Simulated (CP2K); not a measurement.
# GFN0-xTB run of C2H6BBrO (SMILES BC(Br)OC)

What is the energy change on altering one bond length of C2H6BBrO at GFN0-xTB? 

The calculation is run with CP2K 2026.2.

5 further runs of the same task are left out: 5 set aside as unsound or not needed.

## 1. The structure to begin with

C2H6BBrO has 11 atoms, charge 0, and is taken as a singlet. SMILES: `BC(Br)OC`. Geometry: a rough force-field guess. This is one conformer, not always the lowest.

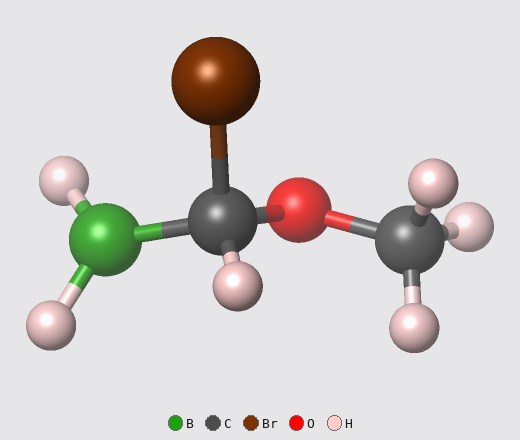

Viewed from a chosen angle; boron green, carbon dark grey, bromine brown, oxygen red, hydrogen pink.

## 2. A single-point energy at GFN0-xTB

qs.inp reads:

```
&GLOBAL
  PROJECT qs
  RUN_TYPE ENERGY
  PRINT_LEVEL MEDIUM
&END GLOBAL

&FORCE_EVAL
  METHOD QUICKSTEP
  &DFT
    &QS
      METHOD XTB
      EPS_DEFAULT 1.0E-10
      &XTB
        GFN_TYPE 0
        CHECK_ATOMIC_CHARGES F
      &END XTB
    &END QS
    ! isolated system
    &POISSON
      PERIODIC NONE
      POISSON_SOLVER ANALYTIC
    &END POISSON
    &SCF
      SCF_GUESS ATOMIC
      EPS_SCF 1.0E-07
      MAX_SCF 150
      ADDED_MOS 4
      &DIAGONALIZATION
        ALGORITHM STANDARD
      &END DIAGONALIZATION
      &MIXING
        METHOD DIRECT_P_MIXING
        ALPHA 0.4
      &END MIXING
      &SMEAR ON
        METHOD FERMI_DIRAC
        ELECTRONIC_TEMPERATURE [K] 300
      &END SMEAR
    &END SCF
    &PRINT
      &MOMENTS
        PERIODIC F
        REFERENCE COM
        MAX_MOMENT 1
      &END MOMENTS
      &MO ON
        ENERGIES T
        OCCUPATION_NUMBERS T
        NDIGITS 6
        &EACH
          QS_SCF 0
        &END EACH
        ADD_LAST NUMERIC
      &END MO
      &HIRSHFELD OFF
      &END HIRSHFELD
    &END PRINT
  &END DFT
  ! atoms, cell and kinds
  &SUBSYS
    ! box in angstrom
    &CELL
      ABC 11.1 13.2 10.8
      PERIODIC NONE
    &END CELL
    &COORD
      B      6.092900     8.265000     4.798550
      C      5.724500     6.883800     5.413050
      Br     6.993000     6.547500     6.802750
      O      5.915500     5.923900     4.392350
      C      5.071200     4.771300     4.704250
      H      5.235300     9.185900     4.825950
      H      7.113900     8.514200     4.272750
      H      4.743700     6.957700     5.847550
      H      5.251700     4.014100     3.997250
      H      3.986100     5.023000     4.731950
      H      5.349300     4.354400     5.729650
    &END COORD
  &END SUBSYS
&END FORCE_EVAL
```

The run is started by

```
$ OMP_NUM_THREADS=1 cp2k.psmp qs.inp > qs.out
```

Standard output, shortened:

```text
CP2K| version string:                                       CP2K version 2026.2
[...]
 GLOBAL| Method name                                                        CP2K
[...]
 GLOBAL| Run type                                                         ENERGY
[...]
                             - Atoms:                                         11
[...]
                             - Spherical basis functions:                     37
[...]
 Number of electrons:                                                         30
[...]
  Fermi energy:                                                -0.29915746438262
[...]
 TB_DIPOLE| Moment [Debye]         -1.38918504      -0.15931875      -1.11842757
 TB_DIPOLE| Derivative [a.u.]       0.00000000       0.00000000       0.00000000
[...]
 ENERGY| Total FORCE_EVAL ( QS ) energy [hartree]            -15.772900914372896
[...]
```

Run time: 0.28 s. Hardware: 1 thread of Arm Neoverse V1, shared host.

## 3. The distorted shape at the same level

molecule.inp reads:

```
&GLOBAL
  PROJECT molecule
  RUN_TYPE ENERGY
  PRINT_LEVEL MEDIUM
&END

&FORCE_EVAL
  METHOD QS
  &DFT
    CHARGE 0
    MULTIPLICITY 1
    ! Quickstep
    &QS
      METHOD XTB
      EPS_DEFAULT 1.0E-10
      &XTB
        GFN_TYPE 0
        CHECK_ATOMIC_CHARGES F
      &END
    &END
    ! cluster boundary conditions
    &POISSON
      PERIODIC NONE
      POISSON_SOLVER ANALYTIC
    &END
    ! SCF settings
    &SCF
      SCF_GUESS ATOMIC
      EPS_SCF 1.0E-07
      MAX_SCF 150
      ADDED_MOS 4
      &DIAGONALIZATION
        ALGORITHM STANDARD
      &END
      &MIXING
        METHOD DIRECT_P_MIXING
        ALPHA 0.4
      &END
      &SMEAR ON
        METHOD FERMI_DIRAC
        ELECTRONIC_TEMPERATURE [K] 300
      &END
    &END
    ! extra output
    &PRINT
      &MOMENTS
        PERIODIC F
        REFERENCE COM
        MAX_MOMENT 1
      &END
      &MO ON
        ENERGIES T
        OCCUPATION_NUMBERS T
        NDIGITS 6
        &EACH
          QS_SCF 0
        &END
        ADD_LAST NUMERIC
      &END
      &HIRSHFELD OFF
      &END
    &END
  &END
  &SUBSYS
    ! box in angstrom
    &CELL
      ABC [angstrom] 11.1 13.2 10.9
      PERIODIC NONE
    &END
    &COORD
      B      6.089939     8.265000     4.779080
      C      5.721539     6.883800     5.393580
      Br     7.116861     6.513877     6.922220
      O      5.912539     5.923900     4.372880
      C      5.068239     4.771300     4.684780
      H      5.232339     9.185900     4.806480
      H      7.110939     8.514200     4.253280
      H      4.740739     6.957700     5.828080
      H      5.248739     4.014100     3.977780
      H      3.983139     5.023000     4.712480
      H      5.346339     4.354400     5.710180
    &END
  &END
&END
```

The run is started by

```
$ OMP_NUM_THREADS=1 cp2k.psmp molecule.inp > molecule.out
```

Standard output, shortened:

```text
CP2K| version string:                                       CP2K version 2026.2
[...]
 GLOBAL| Method name                                                        CP2K
[...]
 GLOBAL| Run type                                                         ENERGY
[...]
                             - Atoms:                                         11
[...]
                             - Spherical basis functions:                     37
[...]
 Number of electrons:                                                         30
[...]
  Fermi energy:                                                -0.32195543375491
[...]
 TB_DIPOLE| Moment [Debye]         -1.99168404      -0.30272998      -2.21319075
 TB_DIPOLE| Derivative [a.u.]       0.00000000       0.00000000       0.00000000
[...]
 ENERGY| Total FORCE_EVAL ( QS ) energy [hartree]            -15.777569130197632
[...]
```

Run time: 0.28 s. Hardware: 1 thread of Arm Neoverse V1, shared host.

## 4. Outcome

Level: GFN0-xTB.

| quantity | value |
| --- | --- |
| first shape: total energy | -15.77290 Eh |
| first shape: dipole moment (from atomic charges alone) | 1.79 D |
| first shape: HOMO energy | -10.89 eV |
| first shape: LUMO energy | -7.24 eV |
| first shape: HOMO–LUMO gap | 3.65 eV |
| first shape: dispersion energy | -7.41 kJ/mol |
| distorted shape: total energy | -15.77757 Eh |
| distorted shape: dipole moment (from atomic charges alone) | 2.99 D |
| distorted shape: HOMO energy | -11.04 eV |
| distorted shape: LUMO energy | -7.86 eV |
| distorted shape: HOMO–LUMO gap | 3.18 eV |
| distorted shape: dispersion energy | -7.36 kJ/mol |
| energy change with the C2–Br3 bond stretched from 1.911 to 2.103 Å | -0.127 eV |

**Reading.** With the C2–Br3 bond stretched from 1.911 to 2.103 Å the energy falls by 0.13 eV (2.9 kcal/mol). The first shape isn't relaxed at this level, so the change isn't measured from a minimum. The dipole (first shape) comes from point charges on the atoms alone, without atomic dipoles, so it is partial. The dipole (distorted shape) comes from point charges on the atoms alone, without atomic dipoles, so it is partial.
